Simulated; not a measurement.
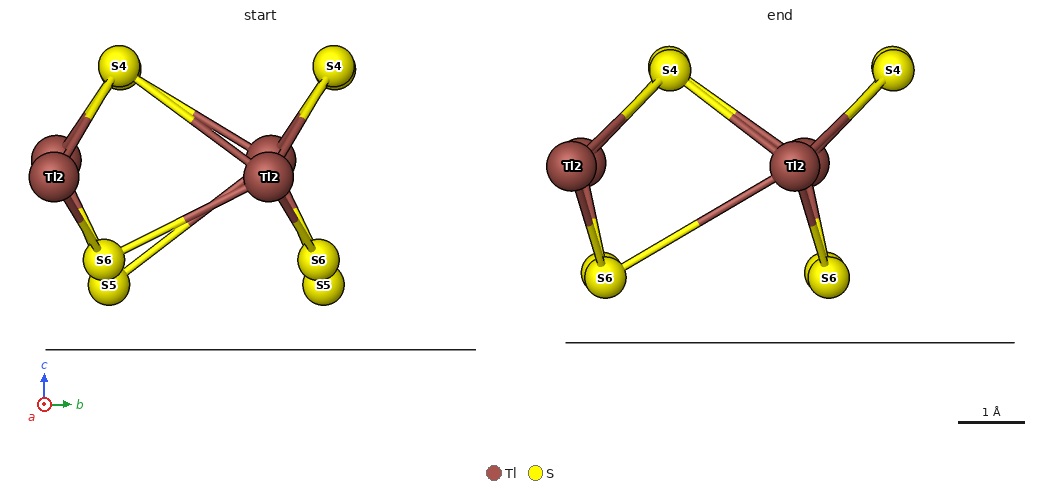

The structure of a free-standing layer of TlS₂ (a generated structure, set up in P1) (coarse preliminary run) before (left) and after (right) a relaxation, at one scale.

The picture is a ball-and-stick view of the 1 × 2 repeat of the cell, outlined in the plane, without the vacuum, seen along the a axis.

Method: DFT PBE, scalar-relativistic, plane waves, PAW.

The input:
```yaml
crystal:
  lattice:
    - [7.8059266672, 0.0135257725, 0.0]
    - [-1.9456248355, 3.2908756425, 0.0]
    - [0.0, 0.0, 29.71676092]
  atoms:
    - { symbol: Tl, position: [0.5268504187, 0.0474168609, 0.2908265383] }
    - { symbol: Tl, position: [-0.0093179953, 0.0369839746, 0.2821915911] }
    - { symbol: S, position: [0.3300247962, 0.3460338877, 0.3378947368] }
    - { symbol: S, position: [0.8390270709, 0.3402947725, 0.3394067745] }
    - { symbol: S, position: [0.3386297784, 0.2929992575, 0.2265577648] }
    - { symbol: S, position: [0.8081192645, 0.2696045801, 0.2393257881] }
  periodic: [true, true, false]
basis:
  ecutwfc: 420
kpoints:
  mp_grid: { grid: [6, 6, 1] }
hamiltonian:
  xc: pbe
scf:
  occupations: { method: gaussian, width: 0.2 }
  lower_state_search: "off"
output:
  forces: true
  stress: true
  eigenvalues: true
relax:
  adjacent_minimum: "off"
  f_tol: 0.025
  max_steps: 60
  cell: { stress_2d_tol: 0.08 }
```

Run as
```bash
dft run input.yaml --threads 1 --pin off --max-ram 2048MiB --backend cpu --events-out ev --progress --plain --runs-dir out
```

### Summarise the run.

The run was cut off at its time limit before the relaxation converged, so the last structure is only a point on the way. The atom that moves furthest relative to the cell and the layer's centre is S5 (0.50 Å at 69° to the normal (+c side)). Largest moves by element: S 0.50 Å, Tl 0.24 Å. In the plane the drawn cell goes a 7.806 → 7.614 Å (−2.5 %), b 7.646 → 7.825 Å (+2.3 %). Near-neighbour distances that change, for instance: Tl2–S6 2.831 → 3.373 Å, Tl2–S4 2.861 → 2.417 Å, Tl1–S5 3.134 → 3.535 Å, Tl2–S5 2.893 → 2.566 Å. Bond angles that change, for instance: Tl1–S3–Tl2 97.6° → 84.9°, S3–Tl2–S4 84.2° → 96.3°, S3–Tl1–S4 98.2° → 88.2°. The energy falls by 143 meV per atom in 3 geometry steps. The largest force component goes from 2.5 to 0.87 eV/Å. Cost: 4.8 min on 1 thread of Intel(R) Xeon(R) Platinum 8259CL CPU @ 2.50GHz (Skylake/Cascade Lake), with other jobs on the host, peak memory 0.95 GiB.
